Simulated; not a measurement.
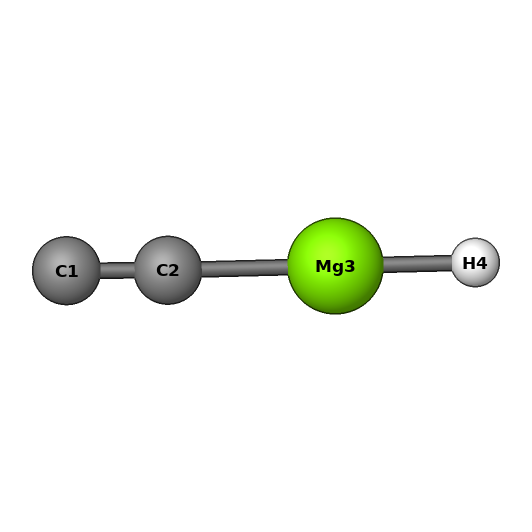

The questions are on Mulliken charges. The species is neutral and a spin doublet. Computed geometry: PBE0-D4/def2-TZVP optimisation. No frequency run is at hand to confirm it as a minimum. Level of theory: UKS PBE0-D4/def2-TZVP.

Which atom carries the highest charge (most positive or least negative)?

Answer. Mg3 (0.50 e).

And the lowest?

Answer. C2 (−0.37 e).

List the Mulliken charges.

```
atom  value (e)
  C1      −0.03
  C2      −0.37
 Mg3       0.50
  H4      −0.10
```

Mulliken values depend strongly on the basis set and can even reverse the polarity of a bond.

Time and hardware: the PBE0-D4/def2-TZVP relaxation behind this (4 atoms in its input) took 11 s on 2 threads of Arm Neoverse V2. The host was shared, so the time is rough. The program was a development build.
